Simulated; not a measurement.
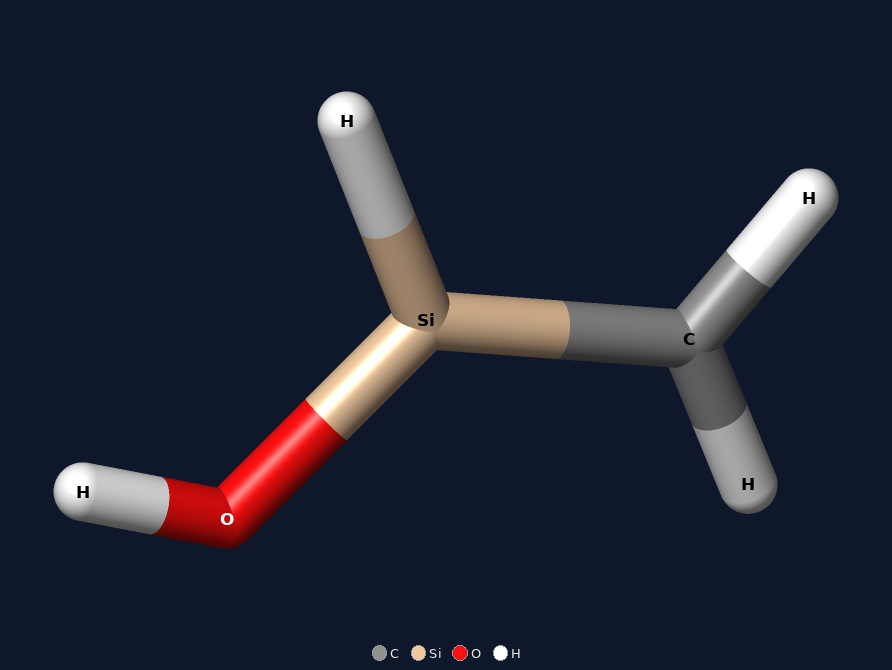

Computed geometry: PBE0-D4/def2-TZVP optimisation. No frequency run is at hand to confirm it as a minimum. Method: RKS PBE0-D4/def2-TZVPP.

Q: Estimate the HOMO energy (Kohn–Sham orbital).

A: −6.14 eV.

Q: What is the dispersion correction?

A: −8.8 kJ/mol.

Q: Give the HOMO–LUMO gap at this level.

A: 5.79 eV.

Timing: the PBE0-D4/def2-TZVPP run behind this (7 atoms in its input) needed 1.6 s on 2 threads of Arm Neoverse V2. The host was shared with other jobs. The program was a development build.
